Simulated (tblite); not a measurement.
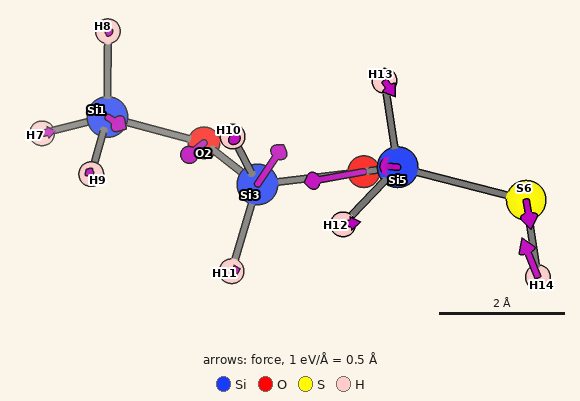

Starting geometry of Si₃H₈SO₂ with the computed forces as purple arrows. The picture is a ball-and-stick view, seen at a tilt.

The calculation used GFN2-xTB geometry optimisation, gas phase (tblite 0.8.0). 

Question: Is this structure relaxed? If not, where do the atoms go?

Answer: It isn't relaxed: the largest force vector, on an O atom, is 3.22 eV/Å. The final displacements have little in common with the starting forces (cosine between the two patterns 0.28). The energy falls by 1.919 eV in 208 geometry steps. The largest move after the best rigid fit is that of an H atom, 3.26 Å. By element the largest moves are H 3.26 Å, S 2.30 Å, O 1.98 Å, Si 1.57 Å. Among the contacts that change: Si–Si 2.727 → 3.145 Å, Si–Si 2.713 → 3.127 Å, O–Si 1.735 → 1.612 Å, O–Si 1.724 → 1.626 Å. Among the angles between lasting bonds that change: Si–O–Si 104.5° → 152.8°, Si–O–Si 103.3° → 149.9°, Si–S–H 107.7° → 96.5°. Among other motions, groups turn about O–Si by about 170°, O–Si by about 165°, O–Si by about 160°.

The GFN2-xTB geometry optimisation behind this (14 atoms in its input) needed 1.5 s of wall time on one thread of Arm Neoverse V2, with a peak memory of 0.18 GiB. The host was shared with other jobs, which can slow a run.
